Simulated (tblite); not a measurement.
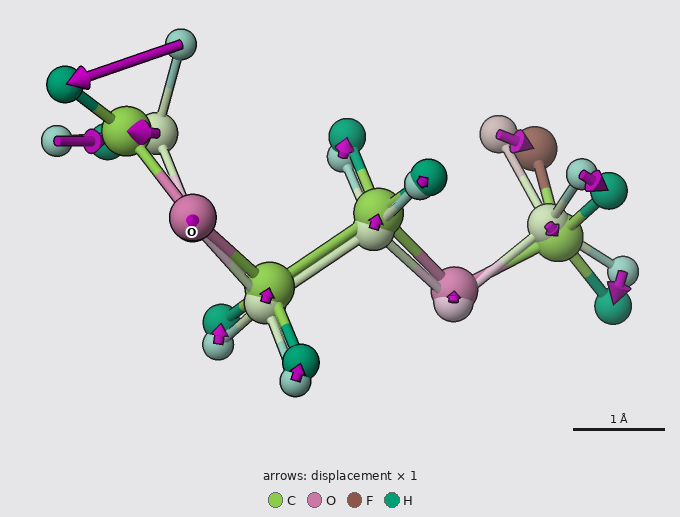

A relaxation of C$_{4}$H$_{8}$FO$_{2}$ (multiplicity 2). The starting structure is drawn faded, the final one solid; purple arrows show the displacements, at their true length. The two geometries are superimposed by the best rigid fit.

The picture is a ball-and-stick view, seen at a tilt.

These are results of tblite 0.8.0, GFN2-xTB geometry optimisation, gas phase, not measurements. 

> Describe the change and its energy.

After 93 geometry steps the energy has fallen by 1.067 eV. An H atom moves most after the best rigid fit: 1.47 Å. By element the largest moves are H 1.47 Å, C 0.50 Å, F 0.49 Å, O 0.14 Å. Some distances before and after: C–O 1.413 → 1.364 Å, C–H 1.117 → 1.076 Å, C–H 1.132 → 1.104 Å, C–O 1.399 → 1.421 Å. Among the angles between lasting bonds that change: O–C–H 108.4° → 119.2°, H–C–H 110.9° → 121.2°, C–O–C 106.6° → 116.1°. The run took 0.47 s on 1 thread of Arm Neoverse V1 (shared host).
